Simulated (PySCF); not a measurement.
```xyz
16
charge 1, multiplicity 1
C    -2.1757   -0.2235    0.2184
N    -0.7516    0.0072   -0.1259
C    -0.6135    1.4374   -0.0166
Si    0.2247   -1.1829   -0.7538
P     2.4604   -0.3221   -0.1694
H    -2.2419   -1.3043    0.5309
H    -2.7018   -0.0672   -0.7796
H    -2.5222    0.5385    1.0013
H    -1.3382    2.0333   -0.6653
H    -0.8080    1.6674    1.1033
H     0.4055    1.7148   -0.2294
H    -0.0025   -2.3648    0.0662
H     0.4274   -1.2249   -2.1627
H     2.9589    0.5611   -1.1080
H     3.4501   -1.2567   -0.1158
H     2.9417    0.3573    0.9937
```

Geometry: a distorted geometry made from a computed GFN2-xTB structure, not a minimum.

Work out the structure from the coordinates.

The species is C2H11NPSi(+). As SMILES it reads `CN(C)[SiH2][PH3+]`. It has no ring. Among its groups: Si–H bond, Si–N bond. Coordination, clear cases only: 2 C tetrahedral; 1 N trigonal planar; 1 Si tetrahedral.

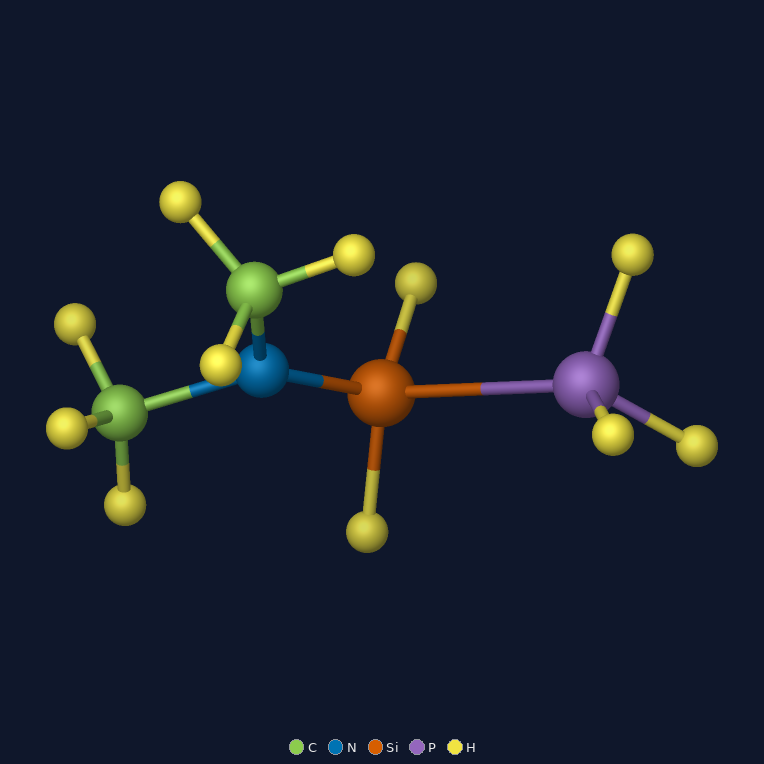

Run time: the PBE0/pcSseg-1 NMR shielding run behind this (16 atoms in its input) needed 17 s (wall time) on one thread (processor not recorded).
